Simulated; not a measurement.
# 12 H2 in a periodic box: molecular dynamics

Purpose: to see how the packed molecules move, order and perhaps react. The start is relaxed first. Runs: 300 steps of 0.5 fs under a Langevin thermostat at 350 K; 400 steps of 0.5 fs at constant energy, with velocities drawn for 350 K. The molecules were packed at random to 0.124 g/cm³.

Method: DFT LDA, plane waves, PAW, scalar-relativistic, no spin polarisation.

**1. The starting structure**

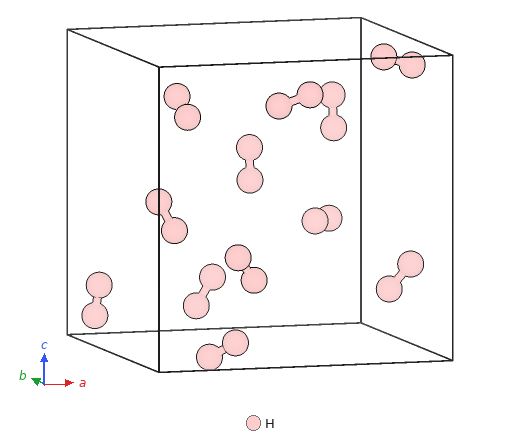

Start, viewed slightly off an axis; hydrogen pink. Each atom of the cell is drawn once.

Structure file:

```xyz
24
Lattice="6.8683 0.0000 0.0000 0.0000 6.8683 0.0000 0.0000 0.0000 6.8683" Properties=species:S:1:pos:R:3 pbc="T T T"
H     3.6395    5.1770    4.1176
H     3.6615    5.2130    3.3816
H     5.5457    1.2324    6.5722
H     6.2412    1.3357    6.3505
H     3.6791    0.7756    5.8476
H     3.0031    0.9364    5.6014
H     2.9119    3.8997    6.7783
H     2.4426    4.3410    6.4200
H     1.2134    2.8364    5.6507
H     1.2660    2.2152    5.2573
H     5.6857    5.5440    5.1787
H     5.7082    5.5029    4.4430
H     2.7708    2.0498    1.5534
H     2.3286    1.8339    2.1023
H     5.6147    6.5908    2.2167
H     6.1102    7.1361    2.1913
H     0.4300    6.1501    1.0267
H     0.3913    6.3516    0.3187
H     2.6124    5.8721    0.5122
H     2.9994    5.8964    1.1392
H     0.8642    3.0806    3.2627
H     1.1422    2.8026    2.6391
H    -0.2091    4.3891    0.9175
H     0.2494    4.2508    1.4779
```

**2. Preparing the start**

input.yaml reads:

```yaml
accuracy: low
crystal:
  lattice:
    - [6.868285, 0.0, 0.0]
    - [0.0, 6.868285, 0.0]
    - [0.0, 0.0, 6.868285]
  atoms:
    - { symbol: H, position: [0.5299022, 0.7537608, 0.5995077] }
    - { symbol: H, position: [0.5330953, 0.758992, 0.4923538] }
    - { symbol: H, position: [0.8074431, 0.1794407, 0.9568881] }
    - { symbol: H, position: [0.9086966, 0.1944691, 0.9246177] }
    - { symbol: H, position: [0.5356669, 0.112922, 0.8513858] }
    - { symbol: H, position: [0.4372454, 0.136341, 0.8155492] }
    - { symbol: H, position: [0.4239675, 0.5677835, 0.9869009] }
    - { symbol: H, position: [0.3556362, 0.6320381, 0.9347312] }
    - { symbol: H, position: [0.1766618, 0.4129756, 0.8227169] }
    - { symbol: H, position: [0.1843223, 0.3225242, 0.7654511] }
    - { symbol: H, position: [0.8278228, 0.8071846, 0.7539962] }
    - { symbol: H, position: [0.8310984, 0.8012069, 0.6468839] }
    - { symbol: H, position: [0.4034127, 0.2984511, 0.226166] }
    - { symbol: H, position: [0.3390378, 0.2670092, 0.3060834] }
    - { symbol: H, position: [0.817478, 0.9596061, 0.3227391] }
    - { symbol: H, position: [0.8896199, 1.0389877, 0.3190504] }
    - { symbol: H, position: [0.0626122, 0.8954286, 0.1494864] }
    - { symbol: H, position: [0.0569746, 0.9247668, 0.0463991] }
    - { symbol: H, position: [0.3803642, 0.85496, 0.0745733] }
    - { symbol: H, position: [0.4367041, 0.8584961, 0.1658576] }
    - { symbol: H, position: [0.1258212, 0.4485297, 0.4750353] }
    - { symbol: H, position: [0.166302, 0.4080521, 0.3842478] }
    - { symbol: H, position: [-0.0304473, 0.6390408, 0.1335861] }
    - { symbol: H, position: [0.0363114, 0.6188976, 0.2151768] }
basis:
  ecutwfc: 420.0
kpoints:
  mp_grid: { grid: [1, 1, 1] }
hamiltonian:
  xc: lda
scf:
  occupations: { method: fermi_dirac, width: 0.05 }
  lower_state_search: "off"
relax:
  f_tol: 0.3
  max_steps: 15
  adjacent_minimum: "off"
```

Started as:

```console
$ dft run input.yaml --threads 1 --pin off --max-ram 3072MiB --backend cpu --events-out ev --progress --plain --runs-dir out
```

Log:

```text
Warning: RAYON_NUM_THREADS=1 ignored (pool sized by the plan → 1); use --threads N
Engine: dft, aarch64-unknown-linux-gnu
Pseudopotentials: kind: paw
Pseudopotential: H, paw, valence charge 1, recommended cutoff 420 eV (normal), H.paw
Functional definition: SPW92
  exchange = slater_x
  correlation = pw_c
Crystal: 24 atoms, lattice volume = 324.000 Å³
Basis set: ecut = 420 eV, 6355 PW (Γ)
Bands: 36, of which v1, the nominal top of the filled ones, is band 12 counted from 1 (11 counted from 0)
Symmetry: 1 space group operations
Space group: P1 (ITA 1), of the structure as read, at distance tolerance 6.9e-5 Å
k-points: 1
Non-local potential: H, projectors of the file, l = 0: 2, l = 1: 1
PAW form: soft (Blöchl's): semilocal exchange-correlation on the pseudo side does not see the compensation charge
PAW one-centre angular grid: H, 110 points (default); XC on 64 Gauss nodes
Initial density: superposition of atomic densities (neutral atoms: chi_scale 0, normalization atom), corrected by the library's trained network
Initial wavefunctions: pseudopotential atomic-orbital guess
Functional: x = slater, c = lda
SCF iter   1: F=—  HF=-371.454517 eV  |F-HF|=—  |Δ(HF+E_count)|=         —  Δρ=6.59e-3  dr2=9.94e-2  ethr=1.77e-3  ⟨swp⟩=7.0  Hψ=203  notcnv=0  defer=7
preconditioner: auto → Resta (q_TF=auto, 1.768 Å⁻¹)  ε∞=1.6  [insulator: Δε(μ)=7.331 eV  Ē_g=12.638 eV  σ=0.050 eV  W_gap=1.00  n_scr=26 (ndim 8)  ℏωp=10.1 eV  f_vac=0.219  D(μ)=0.00/eV (n_scr^D=0)  ε∞_Penn≈1.6  vacuum switching on, ρ_ref=1.2e-2 e/Å³]
SCF iter   2: F=—  HF=-371.427491 eV  |F-HF|=—  |Δ(HF+E_count)|=   2.70e-2  Δρ=2.76e-3  dr2=1.85e-2  ethr=4.14e-4  ⟨swp⟩=2.0  Hψ=50  notcnv=0  defer=18
SCF iter   3: F=—  HF=-371.423900 eV  |F-HF|=—  |Δ(HF+E_count)|=   3.59e-3  Δρ=2.87e-4  dr2=1.65e-4  ethr=7.70e-5  ⟨swp⟩=2.0  Hψ=36  notcnv=0  defer=18
iter 4 did not close the SCF: its close was put off for the readings that it lacked (scf_convergence_deferred on its scf_iter line)
SCF iter   4: F=-371.423926 eV  HF=-371.423925 eV  |F-HF|=4.45e-7  |Δ(HF+E_count)|=   2.53e-5  Δρ=5.83e-5  dr2=1.21e-5  ethr=6.87e-7  ⟨swp⟩=3.0  Hψ=48  notcnv=0  defer=18
iter 5 did not close the SCF: its close was put off for the readings that it lacked (scf_convergence_deferred on its scf_iter line)
SCF iter   5: F=-371.423928 eV  HF=-371.423928 eV  |F-HF|=4.55e-7  |Δ(HF+E_count)|=   2.68e-6  Δρ=2.00e-5  dr2=9.24e-7  ethr=5.06e-8  ⟨swp⟩=3.0  Hψ=31  notcnv=0  defer=18
SCF iter   6: F=-371.423928 eV  HF=-371.423928 eV  |F-HF|=7.58e-10  |Δ(HF+E_count)|=   3.08e-7  Δρ=2.21e-6  dr2=1.05e-8  ethr=3.85e-9  ⟨swp⟩=1.0  Hψ=70  notcnv=0
SCF 1 converged in 6 iterations: F = -371.423928 eV  dr2 = 1.05e-8
relax step   1: F+E_penalty+E_count = -371.42392783 eV  Δ(F+E_penalty+E_count) = +0.000e0 eV  max|allowed force component| = 1.117e0 eV/Å  Δτ_max = 0.0000 Å  (6 SCF iters, dr2 threshold 1.00e-4 eV, accepted)
Initial density: handed on by an earlier stage of this run
Initial wavefunctions: those handed on with the density
iter 1 solved again at ethr=2.69e-3 eV; its pass at ethr=3.10e-3 eV (dr2=6.46e-1 eV) is discarded
SCF iter   1: F=—  HF=-372.116520 eV  |F-HF|=—  |Δ(HF+E_count)|=         —  Δρ=1.92e-2  dr2=6.72e-1  ethr=2.69e-3  ⟨swp⟩=1.0  Hψ=150  notcnv=0  defer=14
preconditioner: auto → Resta (q_TF=auto, 1.768 Å⁻¹)  ε∞=1.7  [insulator: Δε(μ)=7.613 eV  Ē_g=12.446 eV  σ=0.050 eV  W_gap=1.00  n_scr=26 (ndim 8)  ℏωp=10.1 eV  f_vac=0.200  D(μ)=0.00/eV (n_scr^D=0)  ε∞_Penn≈1.7]
SCF iter   2: F=—  HF=-371.952615 eV  |F-HF|=—  |Δ(HF+E_count)|=   1.64e-1  Δρ=7.84e-3  dr2=9.38e-2  ethr=2.69e-3  ⟨swp⟩=2.0  Hψ=30  notcnv=0  defer=14
SCF iter   3: F=—  HF=-371.938599 eV  |F-HF|=—  |Δ(HF+E_count)|=   1.40e-2  Δρ=1.01e-3  dr2=1.67e-3  ethr=3.91e-4  ⟨swp⟩=3.0  Hψ=36  notcnv=0  defer=16
SCF iter   4: F=—  HF=-371.939011 eV  |F-HF|=—  |Δ(HF+E_count)|=   4.12e-4  Δρ=1.22e-4  dr2=6.41e-5  ethr=6.96e-6  ⟨swp⟩=1.0  Hψ=18  notcnv=0  defer=18
SCF iter   5: F=—  HF=-371.939037 eV  |F-HF|=—  |Δ(HF+E_count)|=   2.61e-5  Δρ=2.87e-5  dr2=2.80e-6  ethr=2.67e-7  ⟨swp⟩=3.0  Hψ=49  notcnv=0  defer=18
SCF iter   6: F=—  HF=-371.939038 eV  |F-HF|=—  |Δ(HF+E_count)|=   5.99e-7  Δρ=5.50e-6  dr2=1.03e-7  ethr=1.17e-8  ⟨swp⟩=3.0  Hψ=35  notcnv=0  defer=18
SCF iter   7: F=-371.939038 eV  HF=-371.939038 eV  |F-HF|=8.38e-10  |Δ(HF+E_count)|=   1.59e-7  Δρ=1.01e-6  dr2=3.12e-9  ethr=4.17e-10  ⟨swp⟩=4.0  Hψ=73  notcnv=0
SCF 2 converged in 7 iterations: F = -371.939038 eV  dr2 = 3.12e-9
relax step   2: F+E_penalty+E_count = -371.93903775 eV  Δ(F+E_penalty+E_count) = -5.151e-1 eV  max|allowed force component| = 2.878e-1 eV/Å  Δτ_max = 0.1949 Å  (7 SCF iters, accepted)
SCF converged after 7 iterations
Free energy (F): -371.939038 eV
Harris-Foulkes:  -371.939038 eV  (|F-HF|=8.38e-10)
Internal energy: -371.939038 eV  (E = F + TS)
E sigma→0 (E₀):  -371.939038 eV
Fermi energy:    -3.647386 eV
--- Per-component energies (eV) ---
  E_band       = -212.992394
  E_kinetic    = 312.178923
  E_local      = -605.191447  (includes V_loc(G=0)·N_el)
  E_nonlocal   = 38.267290
  E_hartree    = 159.921792
  E_xc         = -201.180686
  E_vxc        = -262.682125  (∫ρ·V_xc dr)
  E_paw        = -12.025762  (= ΣΔE_a)
  E_vpaw       = -15.380031  (= ΣTr[D̂ρ^β])
  E_aug_tail   = -0.028694  (compensation charges beyond the density's cutoff)
  E_ewald      = -63.880454
  E_smearing   = -0.000000  (= −TS)
  E_closure    = 0.000000  (closes the sum)
  Σ components = -371.939038   (vs F -371.939038, Δ=0.00e0)
--- Forces (eV/Å), atoms counted from 1 ---
  atom   1  H     -0.03443669    -0.01323358     0.08174501
  atom   2  H     -0.08318543     0.00138577    -0.16525239
  atom   3  H     -0.14577935    -0.00393059     0.04313768
  atom   4  H      0.10518006     0.07444163    -0.03053353
  atom   5  H      0.12110084    -0.05297141     0.02590594
  atom   6  H     -0.12561518     0.06149243    -0.02483647
  atom   7  H      0.13236137    -0.13233005     0.06357284
  atom   8  H     -0.05773181     0.09378178    -0.09094732
  atom   9  H     -0.05213201     0.00545959     0.11759118
  atom  10  H     -0.06138200    -0.15925432    -0.07121922
  atom  11  H      0.08418120     0.03246139     0.17651930
  atom  12  H      0.04016068     0.02256235    -0.08392162
  atom  13  H      0.10368619     0.00312099    -0.19181282
  atom  14  H     -0.00987463    -0.07808467     0.03076709
  atom  15  H     -0.15373916    -0.10039823     0.07741768
  atom  16  H      0.02834339     0.08368715     0.00611990
  atom  17  H      0.05026799    -0.02732857     0.08129608
  atom  18  H      0.03206181     0.14805253    -0.28777022
  atom  19  H     -0.03018901     0.04971622    -0.04237696
  atom  20  H      0.18559569     0.09040017     0.22899353
  atom  21  H     -0.06723856     0.02868132     0.19540758
  atom  22  H      0.02522924    -0.02126652    -0.04672461
  atom  23  H     -0.12224320    -0.00119444    -0.17850264
  atom  24  H      0.03540318    -0.10524787     0.08545519
  max |Σ_I F_I| component: 3.12e-5 eV/Å
--- Relaxed structure (2 steps of the walk, 2 accepted, 0 SCFs on fresh bases) ---
  F+E_penalty+E_count = -371.93903775 eV   max|allowed force component| = 2.878e-1 eV/Å
  atoms:
    - { symbol: H, position: [0.5240066829317168, 0.7525817057865304, 0.5968885752473596] }
    - { symbol: H, position: [0.5248808209030887, 0.7583643717577004, 0.48588466964686405] }
    - { symbol: H, position: [0.8055137304060687, 0.17995812869230332, 0.958435064190294] }
    - { symbol: H, position: [0.9105115092150549, 0.19693175103226626, 0.9250677701648748] }
    - { symbol: H, position: [0.5375591367814673, 0.11127795523209055, 0.8512043608479105] }
    - { symbol: H, position: [0.43541694760220084, 0.13815583215503827, 0.8156668625748984] }
    - { symbol: H, position: [0.4255202005706652, 0.5526886139815014, 0.9787671055612827] }
    - { symbol: H, position: [0.3553389646850368, 0.6192813391272746, 0.9246036032122563] }
    - { symbol: H, position: [0.174051285577419, 0.409620044777418, 0.8264506988708422] }
    - { symbol: H, position: [0.18054844712032567, 0.3172315919686279, 0.7645546613297046] }
    - { symbol: H, position: [0.8360627887264531, 0.8097701611239275, 0.7606708281440661] }
    - { symbol: H, position: [0.8371269848812336, 0.8036129165432105, 0.6496418077270985] }
    - { symbol: H, position: [0.414023256581001, 0.2919124195821393, 0.21281735109593297] }
    - { symbol: H, position: [0.3504229135430082, 0.2576729169880667, 0.2974033739299884] }
    - { symbol: H, position: [0.8076074095172361, 0.9592745628895588, 0.3318307895592536] }
    - { symbol: H, position: [0.8826282642590119, 1.0412287613957096, 0.3248750171265648] }
    - { symbol: H, position: [0.07160532449180335, 0.9119077026061231, 0.13430635519319414] }
    - { symbol: H, position: [0.06636491213739922, 0.9448765378768461, 0.028726147870235766] }
    - { symbol: H, position: [0.3847732993836209, 0.8717144303686647, 0.08786793108041706] }
    - { symbol: H, position: [0.44447347785110963, 0.875776792591643, 0.18117201492087873] }
    - { symbol: H, position: [0.11592887236316614, 0.4535636072309109, 0.48703001663799783] }
    - { symbol: H, position: [0.15659651026118168, 0.4152330866258496, 0.3909612364916352] }
    - { symbol: H, position: [-0.036363662852190774, 0.6216078941206336, 0.13488869453917893] }
    - { symbol: H, position: [0.031151223062923263, 0.5976211755459673, 0.21966886403727218] }
```

Wall time 1.6 s (1 thread of Arm Neoverse V1, shared host); peak memory 0.29 GiB.

Relaxation path:

| step | energy from step 1 (eV/cell) | largest force component (eV/Å) |
| --- | --- | --- |
| 1 | 0.0000 | 1.1169 |
| 2 | -0.5151 | 0.2878 |

Step 1 is the start.

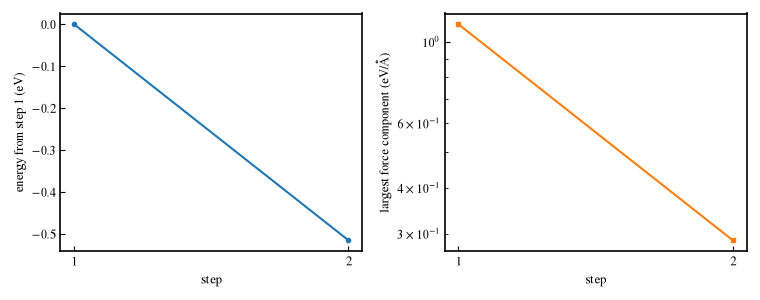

How energy and force went from step to step.

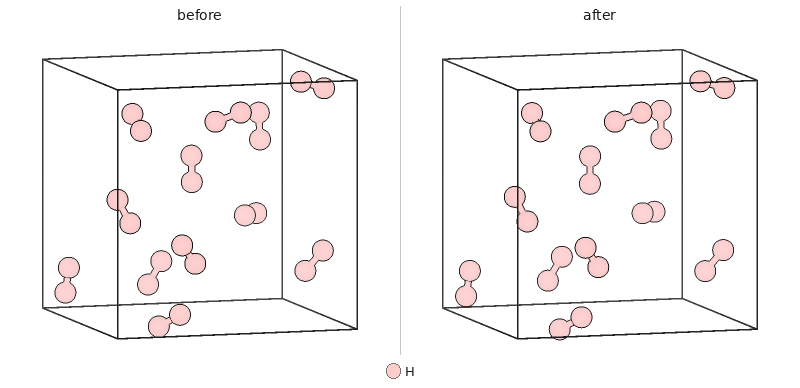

Before and after, at one scale. Each atom of the cell is drawn once.

The atom that moved most is H18, by 0.19 Å.

**3. Run 1**

300 steps of 0.5 fs under a Langevin thermostat at 350 K, from the relaxed start.

input.yaml reads:

```yaml
accuracy: low
crystal:
  lattice:
    - [6.868285, 0.0, 0.0]
    - [0.0, 6.868285, 0.0]
    - [0.0, 0.0, 6.868285]
  atoms:
    - { symbol: H, position: [0.52400668, 0.75258171, 0.59688858] }
    - { symbol: H, position: [0.52488082, 0.75836437, 0.48588467] }
    - { symbol: H, position: [0.80551373, 0.17995813, 0.95843506] }
    - { symbol: H, position: [0.91051151, 0.19693175, 0.92506777] }
    - { symbol: H, position: [0.53755914, 0.11127796, 0.85120436] }
    - { symbol: H, position: [0.43541695, 0.13815583, 0.81566686] }
    - { symbol: H, position: [0.4255202, 0.55268861, 0.97876711] }
    - { symbol: H, position: [0.35533896, 0.61928134, 0.9246036] }
    - { symbol: H, position: [0.17405129, 0.40962004, 0.8264507] }
    - { symbol: H, position: [0.18054845, 0.31723159, 0.76455466] }
    - { symbol: H, position: [0.83606279, 0.80977016, 0.76067083] }
    - { symbol: H, position: [0.83712698, 0.80361292, 0.64964181] }
    - { symbol: H, position: [0.41402326, 0.29191242, 0.21281735] }
    - { symbol: H, position: [0.35042291, 0.25767292, 0.29740337] }
    - { symbol: H, position: [0.80760741, 0.95927456, 0.33183079] }
    - { symbol: H, position: [0.88262826, 1.04122876, 0.32487502] }
    - { symbol: H, position: [0.07160532, 0.9119077, 0.13430636] }
    - { symbol: H, position: [0.06636491, 0.94487654, 0.02872615] }
    - { symbol: H, position: [0.3847733, 0.87171443, 0.08786793] }
    - { symbol: H, position: [0.44447348, 0.87577679, 0.18117201] }
    - { symbol: H, position: [0.11592887, 0.45356361, 0.48703002] }
    - { symbol: H, position: [0.15659651, 0.41523309, 0.39096124] }
    - { symbol: H, position: [-0.03636366, 0.62160789, 0.13488869] }
    - { symbol: H, position: [0.03115122, 0.59762118, 0.21966886] }
basis:
  ecutwfc: 420.0
kpoints:
  mp_grid: { grid: [1, 1, 1] }
hamiltonian:
  xc: lda
scf:
  occupations: { method: fermi_dirac, width: 0.05 }
  lower_state_search: "off"
md:
  timestep: 0.5
  n_steps: 300
  ensemble: nvt_langevin
  temperature: 350.0
  initial_velocities: maxwell_boltzmann
  seed: 483360
  friction: 0.02
```

Started as:

```console
$ dft run input.yaml --threads 1 --pin off --max-ram 3072MiB --backend cpu --events-out ev --progress --plain --runs-dir out
```

Log, cut to the lines that bear on the results:

```text
Warning: md: disabling space-group detection — thermal motion breaks the input geometry's symmetry, so no spatial operation reduces the k-mesh or symmetrises the density; time reversal is kept, so that k and −k are solved as one point where they differ and the mesh holds both, and exact [...]
Warning: RAYON_NUM_THREADS=1 ignored (pool sized by the plan → 1); use --threads N
[...]
Pseudopotentials: kind: paw
Pseudopotential: H, paw, valence charge 1, recommended cutoff 420 eV (normal), H.paw
Functional definition: SPW92
[...]
Crystal: 24 atoms, lattice volume = 324.000 Å³
[...]
md step     0: t =     0.00 fs  T =   335.4 K  F+E_penalty+E_count = -371.93903776 eV  E_kin = 1.040543 eV  (7 SCF iters)
[...]
md step     2: t =     1.00 fs  T =   355.9 K  F+E_penalty+E_count = -371.87963437 eV  E_kin = 1.104220 eV  (6 SCF iters)
[...]
md step     4: t =     2.00 fs  T =   350.6 K  F+E_penalty+E_count = -371.83038718 eV  E_kin = 1.087494 eV  (6 SCF iters)
[...]
md step     6: t =     3.00 fs  T =   373.1 K  F+E_penalty+E_count = -371.85890361 eV  E_kin = 1.157567 eV  (5 SCF iters)
md step     7: t =     3.50 fs  T =   355.7 K  F+E_penalty+E_count = -371.87837032 eV  E_kin = 1.103487 eV  (5 SCF iters)
md step     8: t =     4.00 fs  T =   369.7 K  F+E_penalty+E_count = -371.88515471 eV  E_kin = 1.146842 eV  (4 SCF iters)
```

**4. The log goes on: dynamics from the start**

The log, continued, cut to the lines that bear on the results:

```text
md step     9: t =     4.50 fs  T =   368.0 K  F+E_penalty+E_count = -371.86963563 eV  E_kin = 1.141657 eV  (5 SCF iters)
[...]
md step    23: t =    11.50 fs  T =   434.9 K  F+E_penalty+E_count = -371.95697393 eV  E_kin = 1.349202 eV  (5 SCF iters)
[...]
md step    37: t =    18.50 fs  T =   347.5 K  F+E_penalty+E_count = -371.91735130 eV  E_kin = 1.077878 eV  (5 SCF iters)
[...]
  atom   3  H      1.00512909     0.39772730    -0.15840722
  atom   4  H     -1.12475781    -0.52180717     0.23076675
  atom   5  H      0.42697842     0.31599953     0.12607825
  atom   6  H     -0.12930762    -0.26518963    -0.00495679
  atom   7  H      0.24458238     1.52914376     1.23572703
  atom   8  H     -0.23066474    -1.43108385    -1.25755620
[...]
--- MD trajectory: 300 steps, t = 0.0 → 150.0 fs ---
  final state: T = 356.7 K   F+E_penalty+E_count = -371.95502777 eV   E_kin = 1.106700 eV
```

Wall time 2.3 min (1 thread of Arm Neoverse V1, shared host); peak memory 0.29 GiB.

[end of part 1 of 3]
